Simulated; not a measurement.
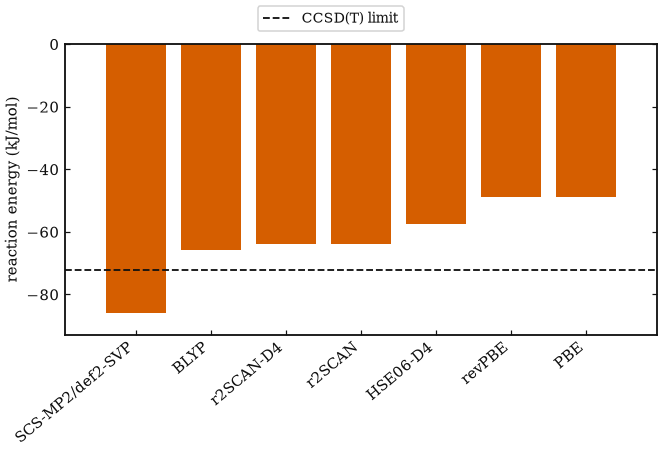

Electronic reaction energy of C₂H₁₀Si₂ (CC[SiH2][SiH3]) + SiPNH₄ (N1[SiH2]P1) → Si₂PNH₆ ([SiH3]N1[SiH2]P1) + C₂H₈Si (CC[SiH3]) (SMILES in brackets) at several levels (functionals in def2-TZVPP unless a basis is named), isolated molecules at PBE0-D4 triple-zeta geometries, minima by their frequencies, no zero-point or thermal terms. The line is frozen-core CCSD(T) at the basis limit (MP2 extrapolated from triple and quadruple zeta, plus CCSD(T) less MP2 in a smaller set). No dispersion term is added to BLYP, r2SCAN, revPBE and PBE. The distance of SCS-MP2/def2-SVP to the limit includes basis error.

Q: Which level comes closest to the line (CCSD(T) limit), and which misses most?

A: Closest BLYP (−65.7 kJ/mol), against −72.3 kJ/mol; farthest PBE (−48.9 kJ/mol).

Q: Give the values.

A:
| level | kJ/mol | less CCSD(T) limit |
| --- | --- | --- |
| SCS-MP2/def2-SVP | −85.9 | −13.6 |
| BLYP | −65.7 | 6.6 |
| r2SCAN-D4 | −63.9 | 8.4 |
| r2SCAN | −63.8 | 8.5 |
| HSE06-D4 | −57.4 | 15.0 |
| revPBE | −49.0 | 23.4 |
| PBE | −48.9 | 23.4 |
| CCSD(T) limit | −72.3 | 0.0 |

Known limits of this run: one conformer of each flexible molecule.
